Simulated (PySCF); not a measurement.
Input

```
{"job": {"kind": "uv", "xc": "CAM-B3LYP", "basis": "def2-SVPD", "nstates": 8, "ntriplets": 3}, "charge": 0, "multiplicity": 1}
C     -2.103341    -0.935093     1.081998
C     -1.651099     0.105068     0.383559
C     -2.541541     1.138346    -0.125401
O     -2.130547     2.080697    -0.758774
Si     0.132861     0.488792    -0.097962
S      1.288422    -1.128626     0.731310
Si     3.286468    -0.621094     0.148662
H     -1.432385    -1.692760     1.452097
H     -3.154138    -1.058024     1.303629
H     -3.619652     1.019901     0.094020
H      0.588471     1.733565     0.510170
H      0.302847     0.475375    -1.546319
H      3.619095     0.672955     0.729785
H      4.070866    -1.710086     0.701155
H      3.339260    -0.561027    -1.306154
```

Run with:

```sh
OMP_NUM_THREADS=1 python probes_run.py task.json out
```

Geometry: GFN2-xTB.

Theory: PySCF, CAM-B3LYP/def2-SVPD, SCF density, gas phase.

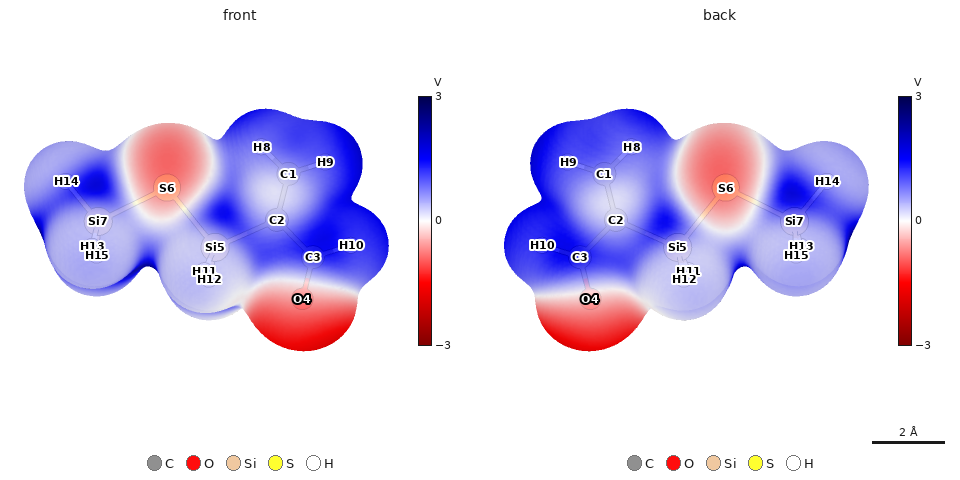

C₃H₈OSSi₂. The molecular electrostatic potential painted on the density surface at 0.004 e/bohr³, seen from the front and from behind; red is negative and blue positive.

Describe the electrostatic potential map.

Answer. The most negative region (about −1.7 V) lies over O4, the most positive (about +2.4 V) over Si5 and Si7. O4 is a likely acceptor of a hydrogen bond.

What dipole moment does the calculation give?

Answer. Its dipole moment is 1.97 D.

Time and hardware: the TDDFT CAM-B3LYP/def2-SVPD run behind this (15 atoms in its input) took 2.9 min of wall time on one thread of Intel Xeon at 2.5 GHz, with a peak memory of 1 GiB. The host was shared with other jobs.
